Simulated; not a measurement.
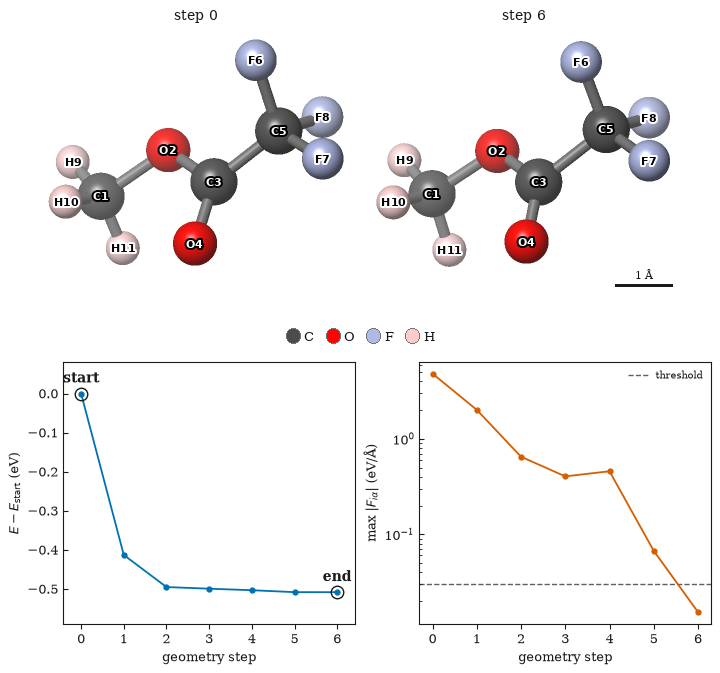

First and last geometry of a relaxation of C3H3F3O2 (coarse preliminary run), with the history of the run. The picture is a ball-and-stick view, seen at a tilt.

The start comes from a force field.

All numbers below come from an electronic-structure code, RKS PBE-D4/def2-SVP.

Input
```yaml
crystal:
  periodic: [false, false, false]
  atoms:
    - {symbol: C, position_ang: [1.045800, -1.451100, 0.803700]}
    - {symbol: O, position_ang: [0.047700, -0.341100, 0.714700]}
    - {symbol: C, position_ang: [-0.084600, 0.238000, -0.539600]}
    - {symbol: O, position_ang: [0.678600, -0.112400, -1.503000]}
    - {symbol: C, position_ang: [-1.080800, 1.356900, -0.528800]}
    - {symbol: F, position_ang: [-0.760100, 2.366500, 0.372600]}
    - {symbol: F, position_ang: [-1.201100, 1.975400, -1.717600]}
    - {symbol: F, position_ang: [-2.286400, 0.943800, -0.161900]}
    - {symbol: H, position_ang: [1.000800, -1.769500, 1.859200]}
    - {symbol: H, position_ang: [2.005400, -1.042900, 0.580500]}
    - {symbol: H, position_ang: [0.700000, -2.220500, 0.140900]}
basis:
  gaussian: {orbitals: def2-SVP}
hamiltonian: {xc: pbe, dispersion: d4}
relax: {f_tol: 0.03, max_steps: 200}
```

Command:
```bash
dft run in.yaml --threads 2 --pin off --events-out ev --progress --plain --max-ram 22528MiB --backend cpu
```

What do the curves and the structures tell?

Answer. It converged. The largest moves after the best rigid fit, 0.071 Å, are those of C1, O4 and H9. Largest moves by element: O 0.071 Å, H 0.071 Å, C 0.071 Å, F 0.059 Å. Among the contacts that change: C3–O4 1.278 → 1.209 Å, C1–O2 1.495 → 1.438 Å, C3–C5 1.498 → 1.551 Å, O2–C3 1.388 → 1.340 Å. Bond angles that change, for instance: H10–C1–H11 115.8° → 108.6°, O2–C3–O4 120.7° → 126.6°, O2–C1–H11 106.3° → 110.5°. The energy falls by 0.508 eV in 6 geometry steps. The largest force component goes from 4.8 to 0.015 eV/Å.

```json
{"step": "0", "E − E(0), eV": "0.0000", "largest force component, eV/Å": "4.8190"}
{"step": "1", "E − E(0), eV": "-0.4130", "largest force component, eV/Å": "2.0128"}
{"step": "2", "E − E(0), eV": "-0.4951", "largest force component, eV/Å": "0.6493"}
{"step": "3", "E − E(0), eV": "-0.4993", "largest force component, eV/Å": "0.4045"}
{"step": "4", "E − E(0), eV": "-0.5032", "largest force component, eV/Å": "0.4575"}
{"step": "5", "E − E(0), eV": "-0.5082", "largest force component, eV/Å": "0.0671"}
{"step": "6", "E − E(0), eV": "-0.5083", "largest force component, eV/Å": "0.0153"}
```

Run time: the run behind this (11 atoms in its input) took 18 s of wall time on 2 threads of AMD EPYC 7R13. The host was shared with other jobs. The program was a development build.
